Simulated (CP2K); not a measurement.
# Dimethyl sulfide: bond lengths and angles

Dimethyl sulfide (C₂H₆S), its geometry optimised with PBE in CP2K. Hydrogen atoms carry no label.

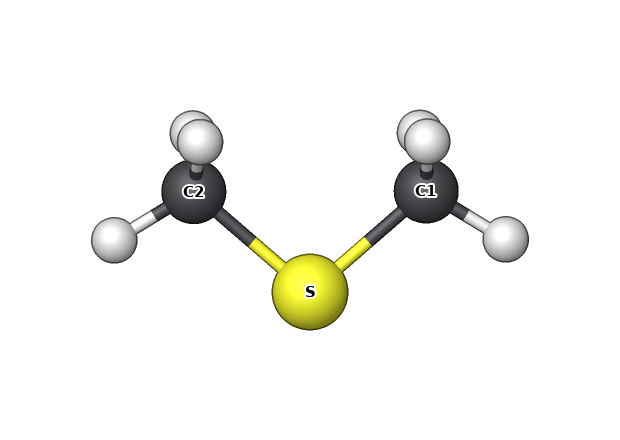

```
bond  length (Å)
C1–S       1.812
S–C2       1.811
```

| angle | degrees |
| --- | --- |
| C1–S–C2 | 98.2 |

Measured cost: 49 s on 2 threads of Arm Neoverse V2, shared host (CP2K, relaxation, PBE, C2H6S, 9 atoms, basis TZV2P-MOLOPT).
